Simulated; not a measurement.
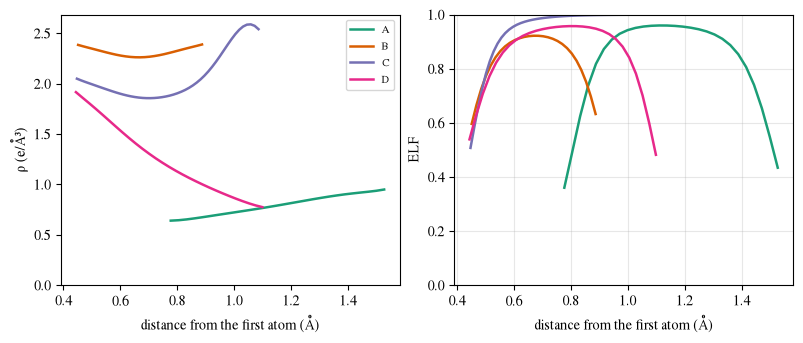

Figure. C₃H₁₀P₂Si. Electron density and electron localisation function along straight lines between neighbouring atoms. The curves leave out the atomic cores.

All numbers below come from SCF cam_b3lyp, Gaussian basis.

```yaml
atoms:
  - { symbol: C, position_ang: [2.5840, -0.8830, -0.5255] }
  - { symbol: C, position_ang: [1.6432, -0.1994, 0.1393] }
  - { symbol: C, position_ang: [0.2040, -0.6328, 0.2446] }
  - { symbol: Si, position_ang: [-1.0495, 0.4963, -0.5646] }
  - { symbol: P, position_ang: [-3.0810, -0.3693, -0.3000] }
  - { symbol: P, position_ang: [-1.0495, 2.4884, 0.4185] }
  - { symbol: H, position_ang: [2.3602, -1.8047, -1.0541] }
  - { symbol: H, position_ang: [3.6112, -0.5307, -0.5530] }
  - { symbol: H, position_ang: [1.9366, 0.7088, 0.6649] }
  - { symbol: H, position_ang: [-0.0379, -0.7308, 1.3100] }
  - { symbol: H, position_ang: [0.0876, -1.6358, -0.1846] }
  - { symbol: H, position_ang: [-0.7863, 0.6594, -2.0154] }
  - { symbol: H, position_ang: [-2.7792, -1.6808, -0.7341] }
  - { symbol: H, position_ang: [-2.9790, -0.6627, 1.0794] }
  - { symbol: H, position_ang: [-1.0022, 2.0345, 1.7566] }
  - { symbol: H, position_ang: [0.3377, 2.7427, 0.3181] }
```

Which curve belongs to which contact (C–C, C–H, C–Si and Si–P)? The first atom named is at distance zero.

Answer. Curve A: Si–P (2.22 Å): ρ at the midpoint is about 0.77 e/Å³; the ELF peaks at about 0.95 between the atoms: a covalent bond. Curve B: C–C (1.34 Å): ρ at the midpoint is about 2.3 e/Å³; the ELF peaks at about 0.90 between the atoms: a short, multiple covalent bond. Curve C: C–H (1.09 Å): ρ at the midpoint is about 2 e/Å³; the ELF climbs to about 1 towards the hydrogen, as it does in any bond to H; a covalent bond by its length. Curve D: C–Si (1.87 Å): ρ at the midpoint is about 0.94 e/Å³; the ELF peaks at about 0.95 between the atoms; a covalent bond.

Time and hardware: the run behind this (16 atoms in its input) took 9.2 s (wall time) on one thread of Arm Neoverse V2. The host was shared, and the program was a development build.
